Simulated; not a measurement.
# Phonon-limited resistivity of Rh-Re-Rh stack of (111) layers, part 3 of 3

How good a conductor is Rh-Re-Rh stack of (111) layers when only phonons scatter, and how much computing does the answer need?

DFT PBE, scalar-relativistic, plane waves, PAW; PAW set soft_1.

So far. Step 5 (Lattice stability: q 2×2×1, k 6×6×1): Among the solved wavevectors the lowest mode, translations apart, is -56.6 cm⁻¹, imaginary. Step 6 (Phonons: q 3×3×1, k 9×9×1): Among the solved wavevectors the lowest mode, translations apart, is 87.7 cm⁻¹, so these are real on this k mesh. This mesh lacks the wavevector at which the coarser one was unstable.

## Step 7: Resistivity: q 3×3×1, k 9×9×1, scattering 18×18×1

Phonons, couplings and the Boltzmann equation in one run.

Contents of input.yaml:

```yaml
crystal:
  lattice:
    - [2.7175237996, -2.8529e-06, 0.0]
    - [-1.3587594291, 2.3534460723, 0.0]
    - [0.0, 0.0, 32.7808944788]
  atoms:
    - { symbol: Rh, position: [0.0, 0.0, 0.1713061669] }
    - { symbol: Re, position: [0.3333333333, 0.6666666667, 0.2362725338] }
    - { symbol: Rh, position: [0.6666666667, 0.3333333333, 0.3012389008] }
  periodic: [true, true, false]
kpoints:
  mp_grid: { grid: [9, 9, 1] }
hamiltonian:
  xc: pbe
  pseudopotentials: { kind: paw, paw: { folder: soft_1 } }
scf:
  occupations: { method: methfessel_paxton, width: 0.2 }
output:
  eigenvalues: true
phonons:
  method: dfpt
  qmesh: [3, 3, 1]
  temperatures: { t_max: 1000, t_step: 50 }
  qpath:
    path:
      - [0.0, 0.0, 0.0]
      - [0.5, 0.0, 0.0]
      - [0.33333333, 0.33333333, 0.0]
      - [0.0, 0.0, 0.0]
    npoints: 10
  electrical_resistivity:
    mesh: [18, 18, 1]
    temperatures: [20.0, 50.0, 77.0, 100.0, 150.0, 200.0, 300.0, 400.0, 600.0, 800.0]
  superconductivity: { mesh: [18, 18, 1] }
```

The run is started by

```
> dft run input.yaml --threads 4 --pin off --max-ram 12288MiB --backend cpu --events-out ev --progress --plain --runs-dir out
```

Numbers of over 12 decimals in the logs are rounded to 6 here.

The log of the run:

```text
[...]
Crystal: 3 atoms, lattice volume = 209.652 Å³
Basis set: ecut = 420 eV, 4123 PW (Γ), exchange–correlation on 40×40×450 points (8 copies of the dense FFT grid, shifted against one another)
Bands: 30, of which v1, the nominal top of the filled ones, is band 25 counted from 1 (24 counted from 0)
Symmetry: 12 space group operations
k-points: 12 of 81 (irreducible under 6 space group operations, time reversal used)
[...]
SCF iter   1: F=—  HF=-23676.202332 eV  |F-HF|=—  |Δ(HF+E_count)|=         —  Δρ=5.71e-2  dr2=2.27e1  ethr=3.10e-3  ⟨swp⟩=13.8  Hψ=2830  notcnv=0
[...]
SCF iter  14: F=-23674.195405 eV  HF=-23674.195405 eV  |F-HF|=4.37e-11  |Δ(HF+E_count)|=   2.79e-9  S|Δr|=    0.00e0  Δρ=1.33e-8  dr2=2.48e-13  ethr=1.00e-12  ⟨swp⟩=15.2  Hψ=3362  notcnv=0
SCF 1 converged in 14 iterations: F = -23674.195405 eV  dr2 = 2.48e-13
[...]
k-points: 12 of 81
SCF iter   1: F=—  HF=-23676.202332 eV  |F-HF|=—  |Δ(HF+E_count)|=         —  Δρ=5.71e-2  dr2=2.27e1  ethr=3.10e-3  ⟨swp⟩=13.8  Hψ=2830  notcnv=0
[...]
SCF iter  14: F=-23674.195405 eV  HF=-23674.195405 eV  |F-HF|=5.82e-11  |Δ(HF+E_count)|=   3.29e-9  S|Δr|=    0.00e0  Δρ=1.34e-8  dr2=2.40e-13  ethr=1.00e-12  ⟨swp⟩=3.2  Hψ=1303  notcnv=0
SCF 2 converged in 14 iterations: F = -23674.195405 eV  dr2 = 2.40e-13
[...]
SCF converged after 14 iterations
[...]
Free energy (F): -23674.195405 eV
[...]
Internal energy: -23674.203871 eV  (E = F + TS)
E sigma→0 (E₀):  -23674.197522 eV
Entropy (-TS):   0.008466 eV (2.822 meV/atom)
Fermi energy:    -4.297590 eV
[...]
--- Band table (eV; the first three rows and the last of 12) ---
  k-point 0: bands = [... 21 lower, -6.7994, -6.7994, -5.0858, -5.0858, -4.9973, -4.6620, -4.6620, -3.6700, ... 1 higher]
  k-point 1: bands = [... 21 lower, -6.6524, -6.4924, -6.1202, -5.2868, -5.2084, -4.5099, -4.2089, -3.6041, ... 1 higher]
  k-point 2: bands = [... 21 lower, -6.3665, -5.9022, -5.6546, -5.5420, -5.4258, -4.0588, -3.8869, -2.3894, ... 1 higher]
  k-point 11: bands = [... 21 lower, -6.9220, -4.8589, -4.8589, -3.9528, -3.9528, -2.3519, 2.1087, 3.1805, ... 1 higher]
[...]
ASR residual: 1.877e-5 → 0.000e0 eV/Å²; symmetrization residual: 6.986e-7 eV/Å²
[...]
ASR residual per site (eV/Å²): 1.06e-5 1.88e-5 1.07e-5
  Γ frequencies (cm⁻¹): 0.00 0.00 0.00 87.80 87.80 113.63 113.63 194.93 260.33
--- Phonons (arbitrary-q DFPT): 3 irreducible q on the 3×3×1 mesh ---
[...]
interpolated dispersion: 31 rows × 9 modes
[...]
--- Electrical resistivity: potentials and phonons of a 3×3×1 supercell ---
  scattering by harmonic phonons alone, with no dipole-dipole term; scattering by other electrons, impurities, surfaces and spin disorder is left out, and so is spin–orbit coupling
  the resistivity is that of a variational response, whose dependence on the energy is improved iteratively
  tensors lie in the sheet's plane, the Hall coefficient along its normal; that, the resistivity and the plasma energy are of the whole cell, vacuum included; the cell is 32.781 Å high
  at the Fermi level of each mesh (of a tensor half of its trace):
           mesh   spin    states/(eV spin)  plasma energy (eV)         λ      λ_tr    ħω_log (meV)
        18×18×1                     1.1071              4.1482    0.3666    0.3890          16.738
          9×9×1                     1.1550              4.1441    0.4064    0.4515          16.344
  resistivity on the deck's mesh, µΩ·cm:
     T (K)       trace/2  mesh converged            xx            yy            zz    lowest order   relaxation time
     20.00     1.5293e-2              no     1.5293e-2     1.5293e-2      0.0000e0       3.6935e-2         2.1106e-2
     50.00     8.2076e-1              no     8.2076e-1     8.2076e-1      0.0000e0        1.4462e0         8.5390e-1
     77.00      2.8655e0              no      2.8655e0      2.8655e0      0.0000e0        3.9808e0          2.8675e0
    100.00      5.0618e0              no      5.0618e0      5.0618e0      0.0000e0        6.3907e0          5.0028e0
    150.00      9.9290e0              no      9.9290e0      9.9290e0      0.0000e0        1.1641e1          9.7425e0
    200.00      1.4584e1              no      1.4584e1      1.4584e1      0.0000e0        1.6773e1          1.4291e1
    300.00      2.3576e1              no      2.3576e1      2.3576e1      0.0000e0        2.7001e1          2.3112e1
    400.00      3.2544e1              no      3.2544e1      3.2544e1      0.0000e0        3.7493e1          3.1938e1
    600.00      5.0787e1              no      5.0787e1      5.0787e1      0.0000e0        5.9369e1          4.9944e1
    800.00      6.9453e1              no      6.9453e1      6.9453e1      0.0000e0        8.2267e1          6.8390e1
  sheet resistance at 20 K: 0.04665 Ω
  mean free path at 20 K (of a tensor half of its trace): 16547 nm by what each carries, 12614 by the Fermi surface alone
  Hall coefficient in a weak field at 20 K (along the normal): 2.769e-10 m³/C (as a tensor it moves by 7.1 % between the two finest meshes); by each state's relaxation time: 3.576e-10 m³/C; by a constant relaxation time: 3.571e-10 m³/C
  sheet resistance at 50 K: 2.504 Ω
[...]
sheet resistance at 77 K: 8.741 Ω
[...]
sheet resistance at 100 K: 15.44 Ω
[...]
sheet resistance at 150 K: 30.29 Ω
[...]
sheet resistance at 200 K: 44.49 Ω
[...]
sheet resistance at 300 K: 71.92 Ω
[...]
sheet resistance at 400 K: 99.28 Ω
[...]
sheet resistance at 600 K: 154.9 Ω
[...]
sheet resistance at 800 K: 211.9 Ω
[...]
the resistivity times a path that all electrons share, by the Fermi surface of the deck's mesh alone (half of the trace): 1.929e-15 Ω·m²
  not converged in the mesh (λ; λ_tr; the resistivity at 20 K by 8.85 %; the resistivity at 50 K by 10.73 %; the resistivity at 77 K by 13.20 %; the resistivity at 100 K by 14.58 %; the resistivity at 150 K by 15.66 %; the resistivity at 200 K by 16.00 %; the resistivity at 300 K by 16.86 %; the resistivity at 400 K by 17.70 %; the resistivity at 600 K by 18.47 %; the resistivity at 800 K by 18.38 %): between neighbo [...]
  vibrations of 9 cells: unjudged by the run; compare a larger repeat
  the changes of the potential over all sites missed a rigid shift's by 0.23 % (the site terms' by 0.01 %)
--- Superconductivity: potentials and phonons of a 3×3×1 supercell ---
           mesh         λ    ħω_log (meV)  μ* declared at (meV)
        18×18×1    0.3666          16.738               18.718
          9×9×1    0.4064          16.344               18.272
  λ by the species' shares of the modes' patterns: Rh 0.2007, Re 0.1659
  with the Fermi level up to 32.3 meV (the hardest mode) off, states and modes as they are: density of states 1.0972 to 1.1215 /eV of one spin and cell, λ 0.3652 to 0.3769
  transition temperature on the deck's mesh (K), isotropic and anisotropic, restricted to the Fermi surface (FSR) and over the full bandwidth (FBW), and the last with the density of states resolved in a narrower window:
        μ*   McMillan   Allen–Dynes      iso. FSR      iso. FBW    aniso. FSR    aniso. FBW  narrow window
      0.08      0.812         0.824         0.760         0.760         1.306         1.309          1.310
      0.10      0.477         0.483         0.433         0.434         0.985         0.987          0.988
      0.12      0.248         0.251         0.220         0.221         0.769         0.770          0.771
      0.13      0.169         0.171         0.149         0.149         0.692         0.693          0.694
      0.14      0.110         0.111    none_found    none_found         0.631         0.631          0.632
      0.16      0.038         0.039    none_found    none_found         0.542         0.542          0.543
      0.20      0.001         0.001    none_found    none_found         0.447         0.446          0.447
  none_found: no transition down to 0.1 K
  isotope coefficients −∂ln Tc/∂ln M under μ* = 0.13, the force constants as they are, of the isotropic transitions restricted to the Fermi surface and over the full bandwidth: Rh -0.011 and -0.012, Re 0.162 and 0.161
  gaps at the Fermi level over the full bandwidth under μ* = 0.1, 0.247 K: 0.024 to 0.206 meV
[...]
not converged in the mesh (λ, the transition temperature): between neighbouring meshes, the two finest first, λ moves by 10.85 % and the anisotropic transition temperature over the full bandwidth at μ* = 0.13 by 80.99 %; converged means that the two finest part by at most 2.00 % and 5.00 %
  vibrations of 9 cells: unjudged by the run; compare a larger repeat
[...]
```

It took 5.3 min on 4 threads of Arm Neoverse V1, shared host; peak memory 2.7 GiB; 20 min of CPU time.

This step gave:

* cell height: 32.78 Å
* sheet resistance 300K: 71.92 Ω/square, mean in the plane
* resistivity at 300 K: 23.58 μΩ cm, mean of the axes, of the whole cell with its vacuum
* coupling constant λ: 0.3666
* density of states at the Fermi level: 1.107 states/eV a spin and cell
* log mean phonon energy ħω_log: 16.74 meV
* transport coupling constant λ_tr: 0.389, 0.389, 0 (xx, yy, zz)
* Drude plasma energy: 4.148, 4.148, 0 eV (xx, yy, zz), of the whole cell with its vacuum
* second-moment phonon energy ħω₂: 18.72 meV

The self-energy step met imaginary modes, so this run fell back to plain Fourier phonons and is not comparable with runs that kept it. Some states were left unconverged by the eigensolver. By its own test the run is not converged in the mesh. λ = 0.367 and 71.9 Ω per square at 300 K. The run's own test puts 17 % between its two finest meshes on the component of the resistivity at 300 K that moves most, so it is not converged. By the run's own test λ moves by 11 % between its two finest scattering meshes. A coarser mesh gave an imaginary mode at a wavevector that this mesh lacks.

## Step 8: Resistivity: scattering mesh 24×24×1

The next rung changes the scattering mesh, which samples the Fermi surface.

input.yaml: that of step 7 with these lines changed.

```diff
@@ -31,4 +31,4 @@
   electrical_resistivity:
-    mesh: [18, 18, 1]
+    mesh: [24, 24, 1]
     temperatures: [20.0, 50.0, 77.0, 100.0, 150.0, 200.0, 300.0, 400.0, 600.0, 800.0]
-  superconductivity: { mesh: [18, 18, 1] }
+  superconductivity: { mesh: [24, 24, 1] }
```

The log of the run:

```text
[...]
Crystal: 3 atoms, lattice volume = 209.652 Å³
Basis set: ecut = 420 eV, 4123 PW (Γ), exchange–correlation on 40×40×450 points (8 copies of the dense FFT grid, shifted against one another)
Bands: 30, of which v1, the nominal top of the filled ones, is band 25 counted from 1 (24 counted from 0)
Symmetry: 12 space group operations
[...]
0.14      0.064         0.065    none_found    none_found         0.544         0.545          0.548
      0.16      0.019         0.019    none_found    none_found         0.481         0.480          0.483
      0.20      0.000         0.000    none_found    none_found         0.413         0.411          0.413
  none_found: no transition down to 0.1 K
[...]
vibrations of 9 cells: unjudged by the run; compare a larger repeat
[...]
[key lines of the parts left out:]
SCF converged after 14 iterations
Free energy (F): -23674.195405 eV
Fermi energy:    -4.297590 eV
```

Elapsed: 5.6 min, on 4 threads; peak memory 2.7 GiB; 22 min of CPU time.

Numbers from this step:

- sheet resistance 300K: 69.54 Ω/square, mean in the plane
- resistivity at 300 K: 22.79 μΩ cm, mean of the axes, of the whole cell with its vacuum
- coupling constant λ: 0.3492
- density of states at the Fermi level: 1.059 states/eV a spin and cell
- log mean phonon energy ħω_log: 16.93 meV
- transport coupling constant λ_tr: 0.3637, 0.3637, 0 (xx, yy, zz)
- Drude plasma energy: 4.072, 4.072, 0 eV (xx, yy, zz), of the whole cell with its vacuum
- second-moment phonon energy ħω₂: 18.95 meV

The self-energy step met imaginary modes, so this run fell back to plain Fourier phonons and is not comparable with runs that kept it. Some states were left unconverged by the eigensolver. By its own test the run is not converged in the mesh. λ = 0.349 and 69.5 Ω per square at 300 K, against 0.367 and 71.9 in the run with q 3×3×1, k 9×9×1, scattering 18×18×1 (-4.7 % and -3.3 %). The run's own test puts 16 % between its two finest meshes on the component of the resistivity at 300 K that moves most, more than that change. By the run's own test λ moves by 16 % between its two finest scattering meshes. A coarser mesh gave an imaginary mode at a wavevector that this mesh lacks.

## Step 9: Coupling and resistivity: q 3×3×1, k 12×12×1, scattering 24×24×1

The next rung changes the k mesh of the density and its response.

input.yaml: that of step 8 with these lines changed.

```diff
@@ -11,3 +11,3 @@
 kpoints:
-  mp_grid: { grid: [9, 9, 1] }
+  mp_grid: { grid: [12, 12, 1] }
 hamiltonian:
```

The log of the run:

```text
[...]
Crystal: 3 atoms, lattice volume = 209.652 Å³
Basis set: ecut = 420 eV, 4123 PW (Γ), exchange–correlation on 40×40×450 points (8 copies of the dense FFT grid, shifted against one another)
Bands: 30, of which v1, the nominal top of the filled ones, is band 25 counted from 1 (24 counted from 0)
Symmetry: 12 space group operations
[...]
0.14      0.047         0.047    none_found    none_found         0.518         0.512          0.514
      0.16      0.012         0.012    none_found    none_found         0.461         0.457          0.459
      0.20      0.000         0.000    none_found    none_found         0.400         0.398          0.399
  none_found: no transition down to 0.1 K
[...]
vibrations of 9 cells: unjudged by the run; compare a larger repeat
[...]
[key lines of the parts left out:]
SCF converged after 13 iterations
Free energy (F): -23674.205420 eV
Fermi energy:    -4.302964 eV
```

Run time: 8.4 min. Hardware: 4 threads; peak memory 2.7 GiB.

This step gave:

```
zero point energy                                 : 0.08731 eV/cell
highest frequency, solved or plainly interpolated : 264.4 cm⁻¹
sheet resistance 300K                             : 64.12 Ω/square, mean in the plane
resistivity at 300 K                              : 21.02 μΩ cm, mean of the axes, of the whole cell with its vacuum
coupling constant λ                               : 0.3394
density of states at the Fermi level              : 1.108 states/eV a spin and cell
log mean phonon energy ħω_log                     : 17.56 meV
transport coupling constant λ_tr                  : 0.3541, 0.3541, 0 (xx, yy, zz)
Drude plasma energy                               : 4.177, 4.177, 0 eV (xx, yy, zz), of the whole cell with its vacuum
second-moment phonon energy ħω₂                   : 19.44 meV
```

The self-energy step met imaginary modes, so this run fell back to plain Fourier phonons and is not comparable with runs that kept it. Some states were left unconverged by the eigensolver. By its own test the run is not converged in the mesh. λ = 0.339 and 64.1 Ω per square at 300 K, against 0.367 and 71.9 in the run with q 3×3×1, k 9×9×1, scattering 18×18×1 (-7.4 % and -10.8 %). The run's own test puts 15 % between its two finest meshes on the component of the resistivity at 300 K that moves most, more than that change. A coarser mesh gave an imaginary mode at a wavevector that this mesh lacks.

## Step 10: Cost and result by level

Times are for 4 threads of Arm Neoverse V1, shared host. The runs compared:

| no. | run | sheet resistance 300K (Ω/square, mean in the plane) | coupling constant λ | log mean phonon energy ħω_log (meV) | time | memory (GiB) |
| --- | --- | --- | --- | --- | --- | --- |
| 1 | q 3×3×1, k 9×9×1, scattering 18×18×1 | 71.92 | 0.3666 | 16.74 | 5.3 min | 2.7 |
| 2 | q 3×3×1, k 9×9×1, scattering 24×24×1 | 69.54 | 0.3492 | 16.93 | 5.6 min | 2.7 |
| 3 | q 3×3×1, k 12×12×1, scattering 24×24×1 | 64.12 | 0.3394 | 17.56 | 8.4 min | 2.7 |

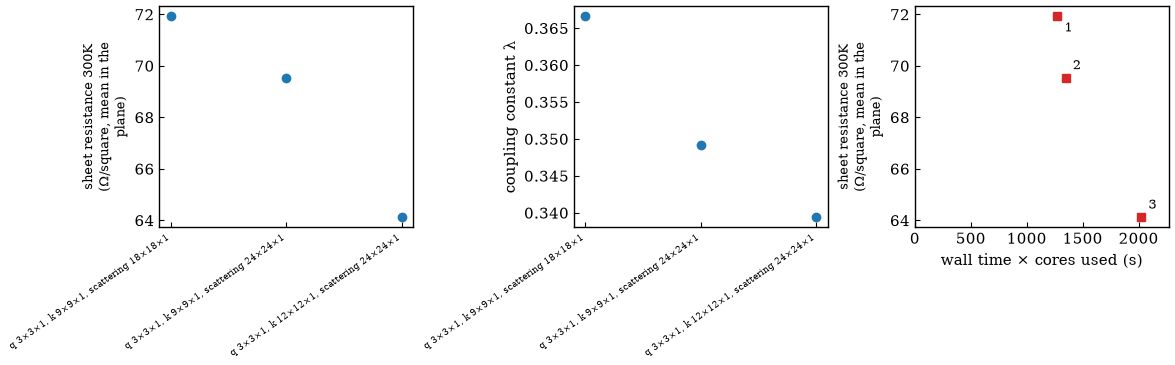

The series as plots; the last panel sets the first result against cost, with the runs numbered as in the table.

The runs together, line α²F. Table of Eliashberg function α²F, α²F by phonon energy; read off at these points:

| phonon energy (meV) | q 3×3×1, k 9×9×1, scattering 18×18×1 | q 3×3×1, k 9×9×1, scattering 24×24×1 | q 3×3×1, k 12×12×1, scattering 24×24×1 |
| --- | --- | --- | --- |
| 2.0 | 5.3e-4 | 8.7e-4 | 0.00107 |
| 4.0 | 0.00267 | 0.00227 | 0.00252 |
| 6.0 | 0.00512 | 0.00432 | 0.00437 |
| 8.0 | 0.00997 | 0.00903 | 0.00910 |
| 10.0 | 0.0311 | 0.0300 | 0.0240 |
| 11.2 | 0.364 | 0.313 | 0.0514 |
| 12.0 | 0.0822 | 0.0747 | 0.0759 |
| 14.0 | 0.114 | 0.0987 | 0.104 |
| 16.0 | 0.241 | 0.230 | 0.137 |
| 16.5 | 0.569 | 0.554 | 0.169 |
| 18.0 | 0.0834 | 0.0819 | 0.246 |
| 18.5 | 0.105 | 0.0990 | 0.635 |
| 20.0 | 0.0877 | 0.0864 | 0.0934 |
| 22.0 | 0.123 | 0.128 | 0.135 |
| 24.0 | 0.306 | 0.326 | 0.273 |
| 24.8 | 0.300 | 0.278 | 0.184 |
| 25.3 | 0.332 | 0.317 | 0.368 |
| 25.6 | 0.239 | 0.245 | 0.434 |
| 26.0 | 0.220 | 0.209 | 0.230 |
| 28.0 | 0.0417 | 0.0439 | 0.0406 |
| 30.0 | 0.0172 | 0.0167 | 0.0143 |
| 32.0 | 0.0438 | 0.0553 | 0.0309 |

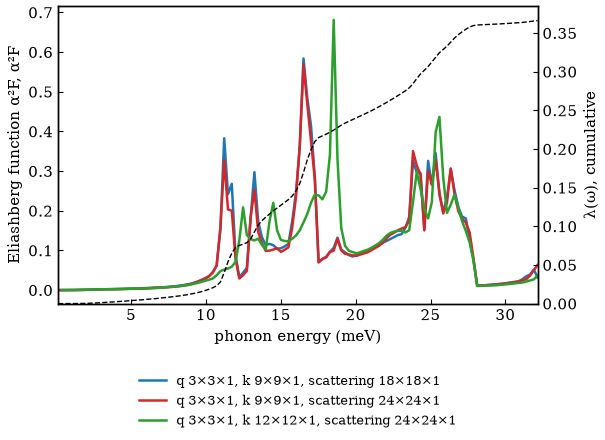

Eliashberg function α²F, α²F, plotted against phonon energy. The dashed line is the running λ.

## Step 11: Results

* run: PBE, q 3×3×1, k 12×12×1, scattering 24×24×1
* coupling constant λ: 0.339
* log mean phonon energy ħω_log: 17.6 meV
* states at the Fermi level: 1.11 states/eV/spin/cell
* sheet resistance at 300 K: 64.1 Ω per square
* change between its two finest scattering meshes: λ 5 %, resistivity at 300 K 15 %
* time of that run: 8.4 min

**Reading.** On the last rung that gave a resistivity at the base settings (q 3×3×1, k 12×12×1, scattering 24×24×1), Rh-Re-Rh stack of (111) layers has λ = 0.34 and a phonon-limited sheet resistance of 64.1 Ω per square at 300 K. Across the runs of step 10 the sheet resistance 300K runs from 64.1 Ω/square, mean in the plane (q 3×3×1, k 12×12×1, scattering 24×24×1) to 71.9 Ω/square, mean in the plane (q 3×3×1, k 9×9×1, scattering 18×18×1), while the wall time spans a factor of 1.6. The coupling is weak (λ = 0.34), so phonons raise the electrons' mass at the Fermi surface by about 34 %. The coarsest meshes gave an imaginary mode at a wavevector that the finer q mesh does not hold, so the instability is unseen there and not shown to be gone. Values of ρ(T) under 50 K rest on the softest modes, mostly interpolated ones, and are the least sure of the table. The high-temperature form ρ = 2π k_B T λ_tr/(ħ ε₀ ω_p²) gives 24.5 μΩ cm along x at 300 K, against 21.0 from the Boltzmann equation. Ziman's lowest order at 300 K, 23.6, lies between: the step down to it comes mostly from the finite phonon energies, and the full solution lies lower still, since it lets the current shift to the states that scatter least. By their share in the modes' patterns, Rh atoms take 59 % of λ. The three lowest branches give 44 % of λ. By the run's own test, which takes the component that moves most, the resistivity at 300 K moves by 15 % between its two finest scattering meshes, so it is not converged. Only scattering by harmonic phonons counts; impurities, grain boundaries and thermal expansion are left out. The resistivity belongs to the whole cell, vacuum included; the sheet resistance is the quantity that does not depend on the vacuum. Spin–orbit coupling, left out here, matters for Re. The c of the given cell is the typed one; the program laid its own vacuum and ran the layer in a cell 32.8 Å high. The structure was built by hand as an ordered model, and its stability against other phases was not tested.

[Logs are printed without paths, hosts, clocks, repeated set-up lines and the standing remarks that a program may print on its own settings, such as how far it seeks lower states.]

[Hosts, paths, dates, database ids (printed as entryN), source tags and the programs' standing remarks are cut or masked in the printed files.]
